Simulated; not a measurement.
**Single-point calculation of SiN2H5O**

The run: single-point calculation of SiN2H5O, multiplicity 2. Method and program: HF/def2-SVP, UHF.

The geometry was optimised with r2SCAN/def2-SVP.

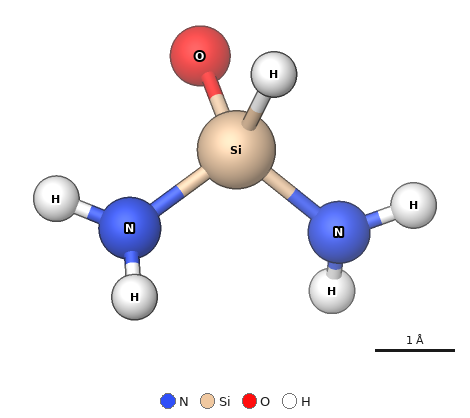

**Figure 1.** The structure (ball-and-stick view, seen at a tilt). Bond lengths as drawn: H–N 1.01 to 1.02 Å, H–Si 1.51 Å, N–Si 1.71 Å and O–Si 1.68 Å.

**Key numbers**

| quantity | value |
| --- | --- |
| outcome | converged |
| total energy | −475.420748 hartree |
| basis functions | 85 |
| ⟨S²⟩ | 0.756 |
| SCF solution under orbital rotations | stable |
| hardware | 1 thread of Arm Neoverse V2, 112 GiB of memory available, shared host |
| wall time | 5.7 s |
| peak memory | 0.17 GiB |

**The input**
```yaml
crystal:
  periodic: [false, false, false]
  atoms:
    - {symbol: "N", position_ang: [-0.768706, 1.247318, -0.111530]}
    - {symbol: Si, position_ang: [0.471046, 0.087272, 0.106263]}
    - {symbol: N, position_ang: [-0.265787, -1.247461, 0.890330]}
    - {symbol: O, position_ang: [1.266951, -0.056785, -1.367047]}
    - {symbol: H, position_ang: [-0.647101, 2.036157, -0.736391]}
    - {symbol: H, position_ang: [-1.483291, 1.409838, 0.588797]}
    - {symbol: H, position_ang: [1.722531, 0.388090, 0.889051]}
    - {symbol: H, position_ang: [-1.138563, -1.630524, 0.539541]}
    - {symbol: H, position_ang: [0.305419, -1.967607, 1.320486]}
basis:
  gaussian: {orbitals: def2-SVP}
magnetization: {spin_polarized: true, initial_magnetization: 1}
hamiltonian: {xc: hf}
```

Launch command:
```bash
dft run in.yaml --threads 1 --pin off --max-ram 3480MiB --events-out events.jsonl --progress --plain --runs-dir runs
```

**Output**
```
Functional definition: HF
  name "HF"
  exchange = exact_x
  correlation = 0
839 factors; integrals over basis functions are off by at most 1.0e-3 eV
mean field evaluation 1: about -12926.9038 eV, gradient 3.7e1 eV
mean field evaluation 2: about -12926.9042 eV, gradient 3.7e1 eV
mean field evaluation 4: about -12934.9232 eV, gradient 6.9e0 eV
mean field evaluation 8: about -12936.7641 eV, gradient 1.1e0 eV
mean field evaluation 16: about -12936.8576 eV, gradient 1.7e-4 eV
mean field evaluation 32: about -12936.5554 eV, gradient 8.6e-2 eV
mean field evaluation 64: about -12936.5727 eV, gradient 2.6e-1 eV
mean field evaluation 96: about -12935.1637 eV, gradient 6.0e0 eV
mean field evaluation 128: about -12936.8576 eV, gradient 1.8e-3 eV
mean field -12936.85761033 eV, -475.4207482626 hartree, gradient 1.4e-5 eV, S^2 0.755740; 2 other end points of the search recorded, 0 dependent functions left out
reference -12936.85761033 eV, -475.4207482626 hartree; 21, 20 occupied and 64, 65 virtual orbitals, 839 factors
Total energy: -12936.85761033 eV, -475.4207482626 hartree
```
